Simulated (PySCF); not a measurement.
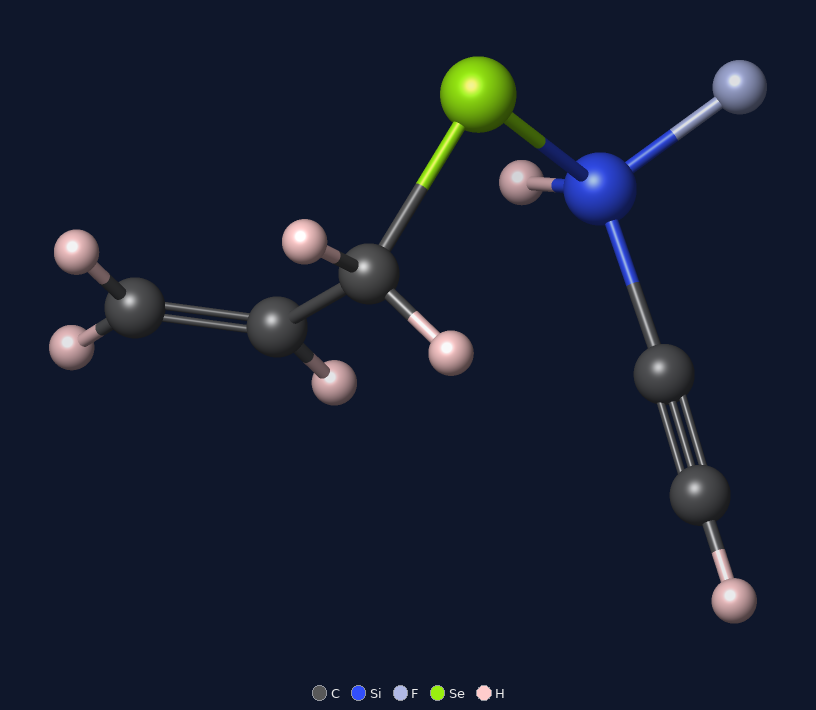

The geometry was computed by an optimisation with GFN2-xTB. No frequency run is at hand to confirm it as a minimum. Method: CAM-B3LYP/def2-SVPD, gas phase (PySCF 2.14.0). Excitations: vertical, linear response.

Question: Give the lowest vertical singlet excitation at this level.

Answer: 4.49 eV.

Question: Estimate the mean static polarisability.

Answer: 110.6 bohr³.

Question: What is the HOMO energy (Kohn–Sham orbital)?

Answer: −8.07 eV.

Question: Estimate the LUMO energy (Kohn–Sham orbital).

Answer: −0.12 eV.

The geometry is semi-empirical. Around Se, Si such bond lengths and angles can be off by a tenth of an ångström or more and by several degrees, and values that hang on the shape move with them.

Timing: the TDDFT CAM-B3LYP/def2-SVPD run behind this (15 atoms in its input) took 2.2 min of wall time on one thread of Arm Neoverse N1, with a peak memory of 1.2 GiB. The host was shared with other jobs, which can slow a run.
